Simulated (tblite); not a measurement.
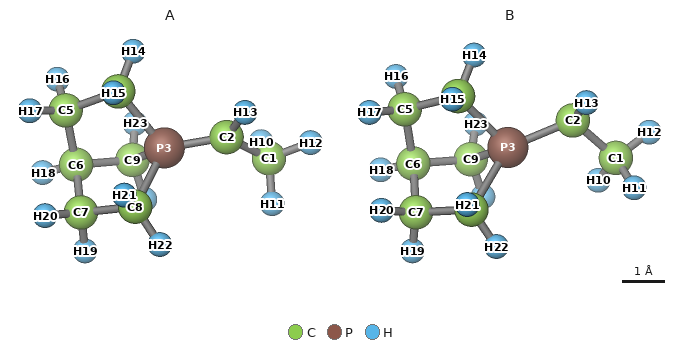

Two geometries of C$_{8}$H$_{15}$P, drawn at one scale. One is the start of a relaxation, the other its converged end. A ball-and-stick model, seen face on.

Computed with tblite, GFN2-xTB geometry optimisation, gas phase. 

Question: Which of the two is the end point?

Answer: Structure B is the relaxed one. Over 79 geometry steps the energy falls by 155.3 kJ/mol. An H atom moves most after the best rigid fit: 1.00 Å. Largest moves by element: H 1.00 Å, C 0.51 Å, P 0.09 Å. Near-neighbour distances that change, for instance: C–P 1.532 → 1.717 Å, C–P 1.781 → 1.903 Å, C–C 1.505 → 1.538 Å, C–H 1.120 → 1.094 Å. Among the angles between lasting bonds that change: C–P–C 120.9° → 140.5°, P–C–H 120.3° → 109.3°, C–C–P 126.2° → 116.6°.

Cost: the GFN2-xTB geometry optimisation behind this (24 atoms in its input) needed 0.75 s of wall time on one thread of Arm Neoverse V1, with a peak memory of 0.18 GiB. The host was shared with other jobs, which can slow a run.
